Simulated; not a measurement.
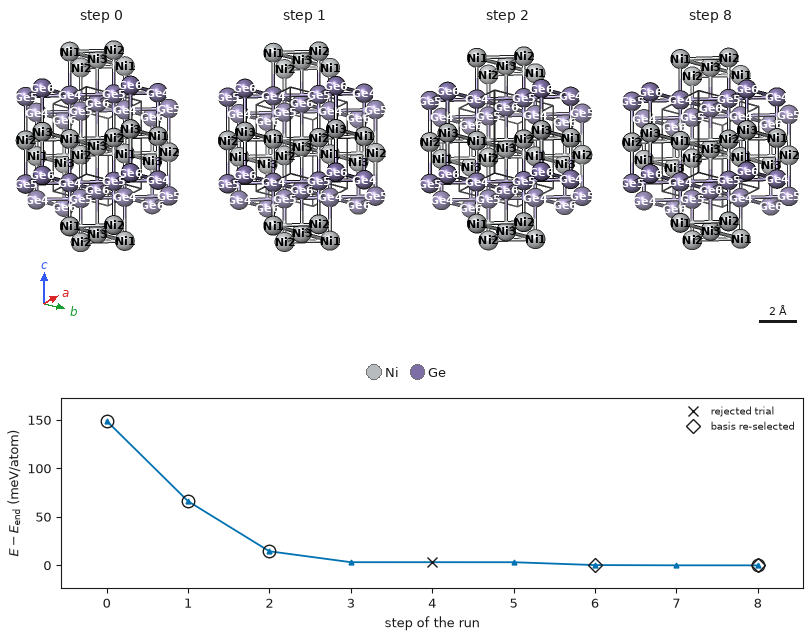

Frames of a relaxation of a crystal of NiGe (a generated structure, set up in P6/mmm) (coarse preliminary run), marked on the history of the run. The picture is a ball-and-stick view of the cell of the calculation, seen from a free direction.

The calculation used DFT PBE, scalar-relativistic, plane waves, PAW.

Input file:
```yaml
crystal:
  lattice:
    - [4.83628908, 0.0, 0.0]
    - [-2.41814454, 4.1883492, 0.0]
    - [0.0, 0.0, 4.84896062]
  atoms:
    - { symbol: Ni, position: [0.5, 0.0, 0.5], spin: -2.0 }
    - { symbol: Ni, position: [0.0, 0.5, 0.5], spin: 2.0 }
    - { symbol: Ni, position: [0.5, 0.5, 0.5], spin: -2.0 }
    - { symbol: Ge, position: [0.5, 0.0, 0.0] }
    - { symbol: Ge, position: [0.0, 0.5, 0.0] }
    - { symbol: Ge, position: [0.5, 0.5, 0.0] }
basis:
  ecutwfc: 420
kpoints:
  mp_grid: { grid: [6, 6, 4] }
hamiltonian:
  xc: pbe
scf:
  occupations: { method: gaussian, width: 0.1 }
  lower_state_search: "off"
output:
  forces: true
  stress: true
  eigenvalues: true
  populations: true
magnetization:
  spin_polarized: true
relax:
  adjacent_minimum: "off"
  f_tol: 0.04
  max_steps: 70
  cell: { stress_tol: 0.4 }
```

Command:
```bash
dft run input.yaml --threads 1 --pin off --max-ram 2560MiB --backend cpu --events-out ev --progress --plain --runs-dir out
```

Describe the path.

No atom moves by more than 0.005 Å relative to the cell. The drawn cell changes as follows: a = b 4.836 → 5.299 Å (+9.6 %), c 4.849 → 4.545 Å (−6.3 %); the volume changes by +12.5 %. Some distances before and after: Ni1–Ni2 2.418 → 2.650 Å, Ge4–Ge5 2.418 → 2.650 Å, Ni1–Ge4 2.424 → 2.272 Å. The space group stays P6/mmm (No. 191). Over 5 accepted moves (8 points after the start) the energy falls by 149 meV per atom. All forces vanish by symmetry, so only the cell relaxes. Pressure: 9.29 GPa at the start and 0.07 GPa at the end. The line search rejected the trial step at point 4 of the run. The SCF was repeated twice at an unchanged geometry on a basis and grid sized afresh for the cell, which shifted the energy by 2.9 meV per atom at most. The program noted that the starting moments weren't kept. The run may lie on a higher electronic state than the lowest, so the end point isn't shown to be the ground-state structure. From step 0 to 1: volume +5.4 %, energy −82.9 meV per atom. From step 1 to 2: volume +2.1 %, energy −51.7 meV per atom. From step 2 to 8: volume +4.6 %, energy −14.5 meV per atom.

| step | E − E(0), meV/atom | pressure, GPa | volume, Å³/atom | note |
| --- | --- | --- | --- | --- |
| 0 | 0.00 | 9.29 | 16.370 |  |
| 1 | -82.87 | 3.26 | 17.253 |  |
| 2 | -134.59 | 2.31 | 17.608 |  |
| 3 | -145.85 | 0.12 | 18.293 |  |
| 4 | -145.79 | -0.29 | 18.342 | rejected |
| 5 | -145.88 | 0.00 | 18.302 |  |
| 6 | -148.83 | 0.41 | 18.302 | same geometry, new basis |
| 7 | -149.09 | 0.07 | 18.423 |  |
| 8 | -149.12 | 0.07 | 18.423 | same geometry, new basis |

Time and hardware: the PBE cell relaxation behind this (6 atoms in its input) took 9.7 min of wall time on one thread of Arm Neoverse V1, with a peak memory of 0.67 GiB. The host was shared with other jobs. The program was a development build.
